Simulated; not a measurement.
# Geometry relaxation of BPH$_{5}$Cl

BPH$_{5}$Cl, computed with RKS B3LYP-D4/def2-SVP.

The input holds or restrains some coordinates. It belongs to a series of runs on one base structure; here: pulled along the bonds that form and break, towards end A.

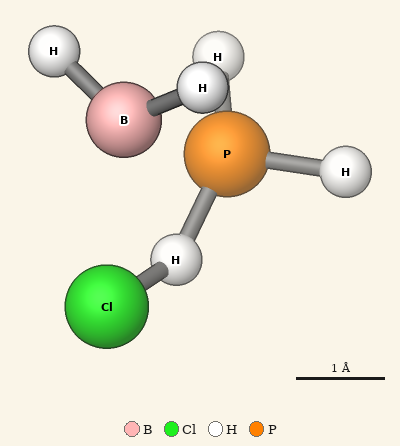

**Figure 1.** The structure as given in the input (ball-and-stick view, seen at a tilt). Bond lengths as drawn: B–H 1.19 Å, Cl–H 1.34 Å and H–P 1.40 to 1.42 Å.

### Results in brief

```tsv
quantity	value
outcome	converged under the restraints of the input
total energy	−22563.0701 eV
mean-field energy	−22562.8382 eV
largest force (length of the vector) at the end, held atoms and coordinates included	1.231 eV/Å
hardware	1 thread of Arm Neoverse V2, 24 GiB of memory available, shared host
wall time	25 s
peak memory	0.15 GiB
```

### The input
```yaml
crystal:
  periodic: [false, false, false]
  atoms:
    - { symbol: B, position_ang: [0.0, 0.0, 0.0] }
    - { symbol: Cl, position_ang: [0.0, 0.0, 2.21] }
    - { symbol: H, position_ang: [1.0305, 0.0, -0.595] }
    - { symbol: H, position_ang: [-1.0305, 0.0, -0.595] }
    - { symbol: P, position_ang: [0.0924, -2.0952, 0.6969] }
    - { symbol: H, position_ang: [-0.6759, -2.9172, -0.1694] }
    - { symbol: H, position_ang: [1.442, -2.5368, 0.6936] }
    - { symbol: H, position_ang: [0.0567, -1.2871, 1.8353] }
basis:
  gaussian: { orbitals: def2-SVP }
hamiltonian:
  xc: b3lyp
  dispersion: d4
relax:
  f_tol: 0.15
  max_steps: 25
  restrain:
    - { distance: [0, 4], at: 3.11, k: 30.0 }
    - { distance: [7, 1], at: 2.57, k: 30.0 }
    - { distance: [0, 1], at: 1.86, k: 30.0 }
    - { distance: [7, 4], at: 1.42, k: 30.0 }
output:
  orbitals: {}
```

Command:
```bash
dft run input.yaml --threads 1 --pin off --max-ram 2048MiB --backend cpu --events-out ev --progress --plain --runs-dir out
```

### The program's output
```
The last accepted step is kept in [file] (removed where the run ends without a failure and the disk answers)
Engine: dft, aarch64-unknown-linux-gnu
Functional definition: B3LYP
  parameter a0 = 0.2
  parameter ax = 0.72
  parameter ac = 0.81
  exchange = (1 - a0 - ax)*slater_x + ax*b88_x + a0*exact_x
  correlation = (1 - ac)*vwn_rpa_c + ac*lyp_c
788 factors; integrals over basis functions are off by at most 3.5e-4 eV
mean field evaluation 1: about -22557.9980 eV, gradient 1.9e1 eV
mean field evaluation 2: about -22557.9445 eV, gradient 2.0e1 eV
mean field evaluation 4: about -22559.3890 eV, gradient 7.0e-1 eV
mean field evaluation 8: about -22559.4072 eV, gradient 1.5e-2 eV
mean field -22559.40720077 eV, -829.0429233127 hartree, gradient 8.1e-6 eV, S^2 0.000000; 0 other end points of the search recorded, 0 dependent functions left out
the calculation of the forces begins
reference -22559.40741615 eV, -829.0429312279 hartree; 21, 21 occupied and 54, 54 virtual orbitals, 788 factors
relax step   1: F+E_penalty+E_count = -22559.68434251 eV  Δ(F+E_penalty+E_count) = +0.000e0 eV  max|allowed force component| = 7.035e0 eV/Å  E_restraint = 36.62563427 eV  max|allowed force component, restraints' pulls added| = 4.238e1 eV/Å  Δτ_max = 0.0000 Å  (25 SCF iters, accepted)
  distance B 0 - P 4 = 2.2100 Å
  distance H 7 - Cl 1 = 1.3417 Å
  distance B 0 - Cl 1 = 2.2100 Å
  distance H 7 - P 4 = 1.3965 Å
these checks for a lower state are left out or cut short: starts, cluster_reference, orbital_swaps, neighbouring_geometries, increment
788 factors; integrals over basis functions are off by at most 5.8e-4 eV
mean field evaluation 16: about -22559.1027 eV, gradient 1.6e1 eV
mean field -22560.07931208 eV, -829.0676229479 hartree, gradient 1.6e-5 eV, S^2 0.000000; 0 other end points of the search recorded, 0 dependent functions left out
[... from here on the field's lines of each further geometry are left out, up to the last ...]
relax step   2: F+E_penalty+E_count = -22560.34574727 eV  Δ(F+E_penalty+E_count) = -6.614e-1 eV  max|allowed force component| = 3.265e0 eV/Å  E_restraint = 19.68656118 eV  max|allowed force component, restraints' pulls added| = 2.902e1 eV/Å  Δτ_max = 0.1949 Å  (34 SCF iters, accepted)
relax step   3: F+E_penalty+E_count = -22560.53018262 eV  Δ(F+E_penalty+E_count) = -1.844e-1 eV  max|allowed force component| = 2.757e0 eV/Å  E_restraint = 8.20199204 eV  max|allowed force component, restraints' pulls added| = 1.800e1 eV/Å  Δτ_max = 0.1949 Å  (33 SCF iters, accepted)
relax step   4: F+E_penalty+E_count = -22560.83007582 eV  Δ(F+E_penalty+E_count) = -2.999e-1 eV  max|allowed force component| = 2.549e0 eV/Å  E_restraint = 1.92361415 eV  max|allowed force component, restraints' pulls added| = 8.333e0 eV/Å  Δτ_max = 0.1925 Å  (27 SCF iters, accepted)
relax step   5: F+E_penalty+E_count = -22561.57617278 eV  Δ(F+E_penalty+E_count) = -7.461e-1 eV  max|allowed force component| = 1.478e0 eV/Å  E_restraint = 0.03430809 eV  max|allowed force component, restraints' pulls added| = 2.368e0 eV/Å  Δτ_max = 0.1949 Å  (28 SCF iters, accepted)
relax step   6: F+E_penalty+E_count = -22562.43170370 eV  Δ(F+E_penalty+E_count) = -8.555e-1 eV  max|allowed force component| = 1.785e0 eV/Å  E_restraint = 0.06459108 eV  max|allowed force component, restraints' pulls added| = 1.560e0 eV/Å  Δτ_max = 0.1947 Å  (28 SCF iters, accepted)
relax step   7: F+E_penalty+E_count = -22562.85707644 eV  Δ(F+E_penalty+E_count) = -4.254e-1 eV  max|allowed force component| = 1.930e0 eV/Å  E_restraint = 0.10488230 eV  max|allowed force component, restraints' pulls added| = 2.321e0 eV/Å  Δτ_max = 0.1950 Å  (27 SCF iters, accepted)
relax step   8: F+E_penalty+E_count = -22563.06048602 eV  Δ(F+E_penalty+E_count) = -2.034e-1 eV  max|allowed force component| = 1.010e0 eV/Å  E_restraint = 0.04176291 eV  max|allowed force component, restraints' pulls added| = 6.701e-1 eV/Å  Δτ_max = 0.1994 Å  (27 SCF iters, accepted)
the calculation of the forces begins
reference -22562.83815675 eV, -829.1690086195 hartree; 21, 21 occupied and 54, 54 virtual orbitals, 788 factors
relax step   9: F+E_penalty+E_count = -22563.06985995 eV  Δ(F+E_penalty+E_count) = -9.374e-3 eV  max|allowed force component| = 1.016e0 eV/Å  E_restraint = 0.02312897 eV  max|allowed force component, restraints' pulls added| = 6.196e-2 eV/Å  Δτ_max = 0.1051 Å  (28 SCF iters, accepted)
```

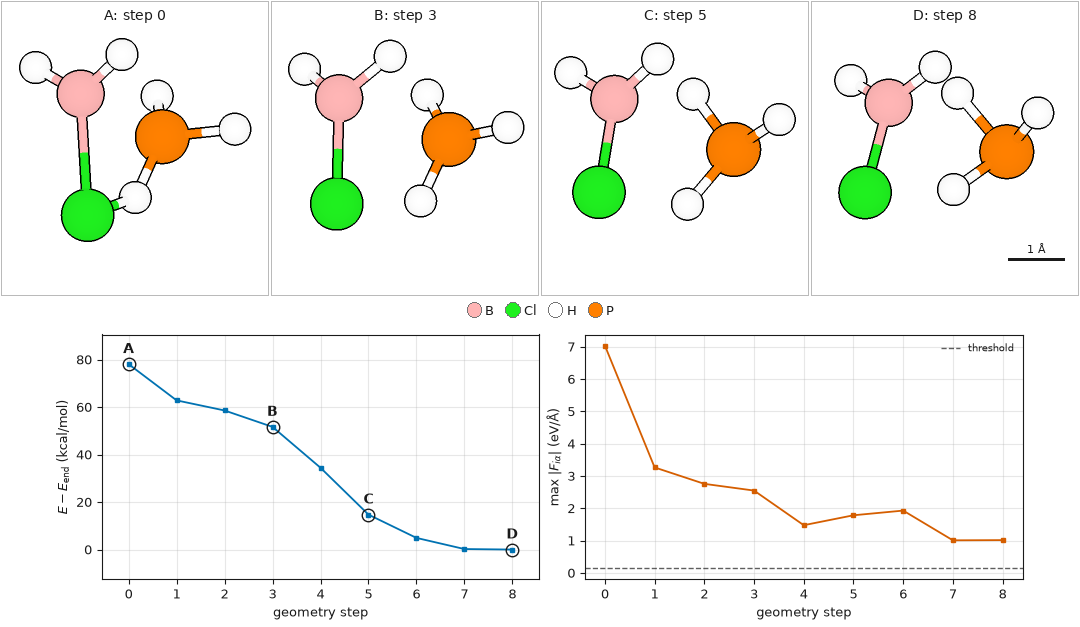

**Figure 2.** Frames of the restrained relaxation (ball-and-stick view, seen at a tilt) above the curves, on which the letters mark them (the first geometry is step 0 here and step 1 in the log).

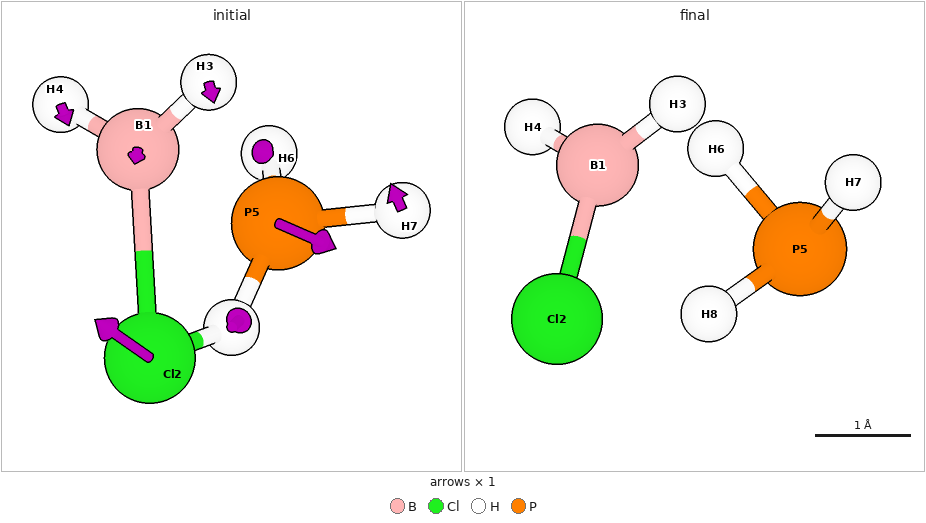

**Figure 3.** Before (left) and after (right) the restrained relaxation, at one scale (ball-and-stick view, seen at a tilt). The pink arrows give the displacements, at true length. Over 8 geometry steps the energy falls by 78.1 kcal/mol. The largest force component goes from 7 to 1 eV/Å. The atom that moves furthest after the best rigid fit is Cl2 (0.92 Å). By element the largest moves are Cl 0.92 Å, P 0.87 Å, H 0.51 Å, B 0.20 Å. Distances before and after: Cl2–H8 1.342 → 2.577 Å, B1–Cl2 2.210 → 1.823 Å, P5–H8 1.397 → 1.422 Å, B1–H3 1.190 → 1.197 Å. Bonds break: Cl2–H8 (1.34 → 2.58 Å). Among the angles that change: H6–P5–H8 144.9° → 94.3°, H6–P5–H7 109.4° → 94.1°, H7–P5–H8 101.9° → 93.8°. (Atoms are counted from 1 in the order of the input.)

```
  distance B 0 - P 4 = 3.1197 Å
  distance H 7 - Cl 1 = 2.5771 Å
  distance B 0 - Cl 1 = 1.8227 Å
  distance H 7 - P 4 = 1.4224 Å
788 factors; integrals over basis functions are off by at most 7.2e-4 eV
mean field -22562.83793365 eV, -829.1690004206 hartree, gradient 1.7e-5 eV, S^2 0.000000; 1 other end points of the search recorded, 0 dependent functions left out
the calculation of the forces begins
reference -22562.83815675 eV, -829.1690086195 hartree; 21, 21 occupied and 54, 54 virtual orbitals, 788 factors
Total energy: -22563.07008306 eV, -829.1775317542 hartree
Atom 0 at     0.011399     0.088466     0.162245 Å, force     0.012729     0.764809     0.963973 eV/Å
Atom 1 at    -0.031415     0.849606     1.817854 Å, force     0.019934    -0.275739    -1.015788 eV/Å
Atom 2 at     1.079574    -0.004814    -0.370435 Å, force     0.003567    -0.033958     0.029138 eV/Å
Atom 3 at    -1.036196    -0.132744    -0.367901 Å, force    -0.061962    -0.019216     0.004873 eV/Å
Atom 4 at     0.189337    -2.923343     0.955756 Å, force     0.041648    -0.305586     0.036384 eV/Å
Atom 5 at    -0.593757    -2.576364    -0.182700 Å, force    -0.026041    -0.011653    -0.032613 eV/Å
Atom 6 at     1.401120    -2.415628     0.404291 Å, force     0.038328    -0.022948    -0.013940 eV/Å
Atom 7 at    -0.104863    -1.721479     1.657291 Å, force    -0.028203    -0.095710     0.027974 eV/Å
Dipole moment:     0.021575    -0.091716    -0.173436 e Å
```

### Trajectory as extended XYZ (Å, eV, eV/Å), 9 frames, from step=1 to step=9
```
8
Properties=species:S:1:pos:R:3:forces:R:3 step=1 energy=-22559.68434
B     0.0000    0.0000    0.0000    0.3787  -3.8088   0.5153
Cl    0.0000    0.0000    2.2100    0.1272   7.0346   1.3811
H     1.0305    0.0000   -0.5950    0.5522   1.2472   0.4637
H    -1.0305    0.0000   -0.5950   -0.6059   0.8938   0.5452
P     0.0924   -2.0952    0.6969    0.2445  -2.1850  -4.8438
H    -0.6759   -2.9172   -0.1694    0.2955  -0.5184   0.0861
H     1.4420   -2.5368    0.6936   -0.0670  -0.2709  -0.5964
H     0.0567   -1.2871    1.8353   -0.9251  -2.3926   2.4487
8
Properties=species:S:1:pos:R:3:forces:R:3 step=2 energy=-22560.34575
B    -0.0025    0.1197    0.0275    0.3215  -3.2654   0.9700
Cl   -0.0041    0.1920    2.1770    0.1157   2.7188  -1.0521
H     1.0323    0.0138   -0.5875    0.2056   1.0637   0.6449
H    -1.0338    0.0103   -0.5872   -0.3109   0.8135   0.6630
P     0.0987   -2.2560    0.7116    1.0448   0.9076  -2.0181
H    -0.6811   -2.9360   -0.1801   -0.5535  -1.1289  -0.2468
H     1.4531   -2.5470    0.6863    0.4348  -0.7359  -0.6014
H     0.0527   -1.4331    1.8289   -1.2579  -0.3732   1.6405
8
Properties=species:S:1:pos:R:3:forces:R:3 step=3 energy=-22560.53018
B    -0.0053    0.2284    0.0645    0.2939  -2.7572   0.9237
Cl   -0.0078    0.3771    2.1161    0.0288   1.4738  -2.0245
H     1.0302    0.0232   -0.5780   -0.2090   1.0785   0.8646
H    -1.0332    0.0180   -0.5781    0.0717   0.8732   0.8520
P     0.1170   -2.3751    0.7195    1.2352   1.1984  -0.3847
H    -0.6906   -2.9490   -0.1837   -1.0377  -1.0286  -0.6057
H     1.4628   -2.5572    0.6799    1.0041  -0.8253  -0.7290
H     0.0421   -1.6018    1.8362   -1.3869  -0.0129   1.1038
8
Properties=species:S:1:pos:R:3:forces:R:3 step=4 energy=-22560.83008
B    -0.0079    0.3195    0.0983    0.2568  -2.5492   0.4869
Cl   -0.0093    0.5487    2.0288   -0.0134   0.8440  -2.1477
H     1.0232    0.0422   -0.5613   -0.4243   1.1373   0.9891
H    -1.0287    0.0341   -0.5620    0.2800   0.9737   0.9690
P     0.1438   -2.4920    0.7320    0.7500   0.5521   0.7068
H    -0.7099   -2.9615   -0.1959   -0.8669  -0.4738  -0.6752
H     1.4869   -2.5716    0.6653    1.2772  -0.6060  -0.8953
H     0.0170   -1.7556    1.8711   -1.2595   0.1218   0.5664
8
Properties=species:S:1:pos:R:3:forces:R:3 step=5 energy=-22561.57617
B    -0.0081    0.3301    0.0947    0.1533  -1.4775   0.4484
Cl   -0.0028    0.6944    1.8996   -0.0332   0.4664  -1.3683
H     1.0233    0.1090   -0.5245   -0.1321   0.6854   0.5292
H    -1.0346    0.0915   -0.5240    0.0663   0.5958   0.5555
P     0.1723   -2.6482    0.8049    0.7427  -1.0187   0.7995
H    -0.7530   -2.9573   -0.2402    0.5397   0.7593   0.4554
H     1.5830   -2.5893    0.6067   -0.7496   0.0875  -0.6096
H    -0.0648   -1.8665    1.9592   -0.5870  -0.0981  -0.8102
8
Properties=species:S:1:pos:R:3:forces:R:3 step=6 energy=-22562.43170
B    -0.0015    0.1880    0.1102    0.0142   0.6239   0.3666
Cl   -0.0011    0.7596    1.8364   -0.0080  -0.0852  -0.9536
H     1.0421    0.1533   -0.4980   -0.0557  -0.1220   0.3234
H    -1.0506    0.1266   -0.4909    0.0840  -0.1748   0.3600
P     0.2138   -2.8121    0.9014   -0.3027  -1.7847   1.0139
H    -0.6991   -2.8459   -0.2114    0.5925   0.9029   0.3269
H     1.5494   -2.5504    0.5228   -0.3349   0.6184  -0.4300
H    -0.1379   -1.8555    1.9058    0.0105   0.0215  -1.0071
8
Properties=species:S:1:pos:R:3:forces:R:3 step=7 energy=-22562.85708
B     0.0094    0.0549    0.1334   -0.0979   1.9296   0.2808
Cl   -0.0071    0.7934    1.7960    0.0314  -0.4764  -0.7675
H     1.0637    0.1148   -0.4588   -0.1306  -0.5778   0.2624
H    -1.0538    0.0809   -0.4508    0.2024  -0.6164   0.2644
P     0.2322   -2.9661    0.9885   -0.4287   0.2763  -0.4897
H    -0.6381   -2.6632   -0.1811    0.7392  -0.0192   0.8689
H     1.4720   -2.4316    0.4467   -0.6225   0.0382   0.1959
H    -0.1631   -1.8193    1.8026    0.3066  -0.5543  -0.6151
8
Properties=species:S:1:pos:R:3:forces:R:3 step=8 energy=-22563.06049
B     0.0214    0.0967    0.1423   -0.1996   0.7102   0.7939
Cl   -0.0191    0.8144    1.8139    0.0316  -0.2407  -1.0095
H     1.0825    0.0208   -0.4077    0.0260  -0.0420   0.0679
H    -1.0336   -0.1109   -0.4003    0.1219  -0.0009   0.1323
P     0.2025   -2.9218    0.9487   -0.0320  -0.2357  -0.0250
H    -0.6245   -2.5742   -0.1771    0.2181   0.0325   0.2184
H     1.4239   -2.3856    0.4156   -0.2621   0.0269   0.0659
H    -0.1378   -1.7758    1.7410    0.0961  -0.2503  -0.2439
8
Properties=species:S:1:pos:R:3:forces:R:3 step=9 energy=-22563.06986
B     0.0114    0.0885    0.1622    0.0127   0.7648   0.9640
Cl   -0.0314    0.8496    1.8179    0.0199  -0.2757  -1.0158
H     1.0796   -0.0048   -0.3704    0.0036  -0.0340   0.0291
H    -1.0362   -0.1327   -0.3679   -0.0620  -0.0192   0.0049
P     0.1893   -2.9233    0.9558    0.0416  -0.3056   0.0364
H    -0.5938   -2.5764   -0.1827   -0.0260  -0.0117  -0.0326
H     1.4011   -2.4156    0.4043    0.0383  -0.0229  -0.0139
H    -0.1049   -1.7215    1.6573   -0.0282  -0.0957   0.0280
```

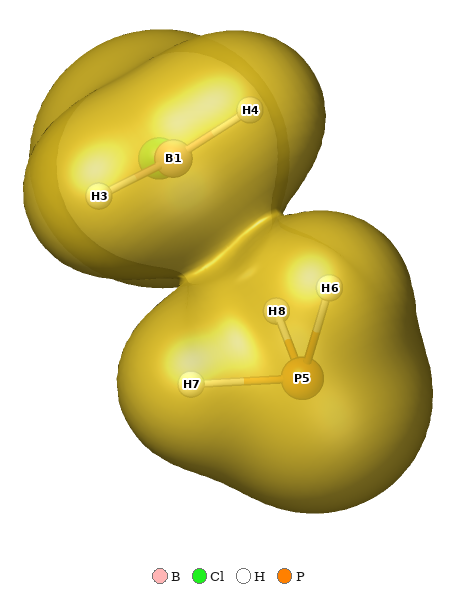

**Figure 4.** Isosurface of the total electron density at 0.06 e/Å³ (yellow), seen at an oblique angle. At this value the surface is in one piece. On the grid the lowest density along these lines, outside the cores, is 0.11 e/Å³ (B···H, 2.35 Å), 0.86 e/Å³ (B–Cl, 1.82 Å), 1.2 e/Å³ (B–H, 1.19 Å) and 1.1 e/Å³ (P–H, 1.42 Å).

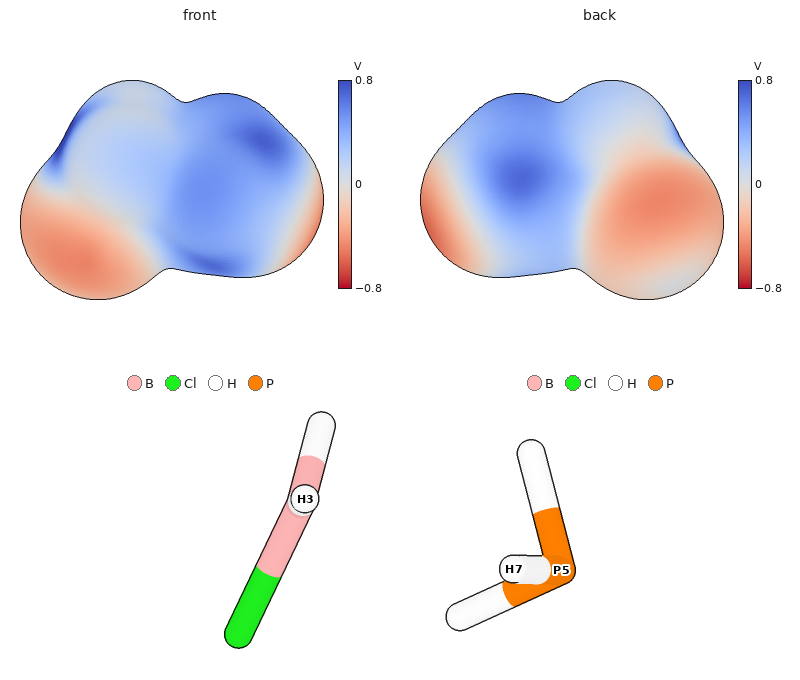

**Figure 5.** The electrostatic potential painted on the density surface at 0.001 e/bohr³, seen at a tilt and from behind; the colour scale runs from red (negative) to blue (positive). The bare structure is drawn below in the same view.
